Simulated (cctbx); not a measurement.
# What bonding does to the structure factors of RhB

RhB, hexagonal, space group P6₃/mmc (No. 194); a = 3.391 Å and c = 4.138 Å. Static structure factors of the conventional cell, from a PBE density from GPAW (a 550 eV cutoff and 8 × 8 × 6 k-points), are set against those of free spherical atoms at the same places. The cell and the atoms were relaxed with PBE first. The right panel gives the relative changes of the structure factors for X-rays and for electrons, without the weakest reflections.

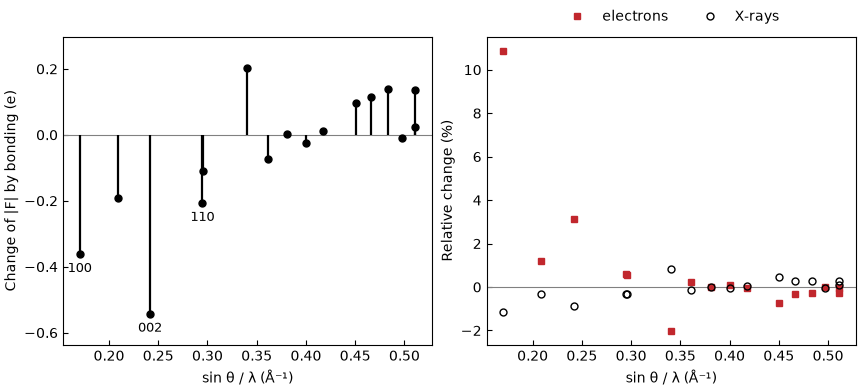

Among the reflections shown the largest change is on 002: |F| goes from 62.70 to 62.15 e, a change of −0.9 %. Past 0.34 Å⁻¹ no reflection shown changes by more than 0.21 e. The outer electrons, which bonding moves, are spread out in space, so they scatter to low angles; the compact cores rule the rest. Electrons feel the nuclei and the electrons together, and at low angles the two nearly cancel, so the same change of density weighs more: for electrons the structure factor of 100 changes by 10.9 %, for X-rays by −1.1 %.

| reflection | d (Å) | free atoms (e) | crystal (e) | change (e) |
| --- | --- | --- | --- | --- |
| 100 | 2.937 | 31.68 | 31.31 | −0.362 |
| 101 | 2.395 | 61.53 | 61.33 | −0.193 |
| 002 | 2.069 | 62.70 | 62.15 | −0.543 |
| 110 | 1.696 | 65.86 | 65.65 | −0.207 |
| 102 | 1.692 | 34.90 | 34.79 | −0.110 |
| 200 | 1.468 | 25.14 | 25.35 | 0.203 |
| 201 | 1.384 | 48.36 | 48.29 | −0.072 |
| 112 | 1.312 | 50.80 | 50.80 | 0.001 |

The run says nothing on whether this crystal structure is the stable one.

Unless a measurement is named, the values are calculated.

Wall times in the study that this comes from, which may hold more runs than are used here (BRh), on shared hosts:

| program | run | level | atoms | k-mesh | cutoff | hardware | wall time |
| --- | --- | --- | --- | --- | --- | --- | --- |
| GPAW | SCF and density | PBE | 4 | 8×8×6 | 550 eV | 4 MPI ranks of Arm Neoverse N1 | 21 s |
| cctbx | structure factors | – | – | – | – | 1 thread of Arm Neoverse N1 | 0.45 s |

Each time is that of one step. Some steps read the files of earlier runs, which need not all be listed here.
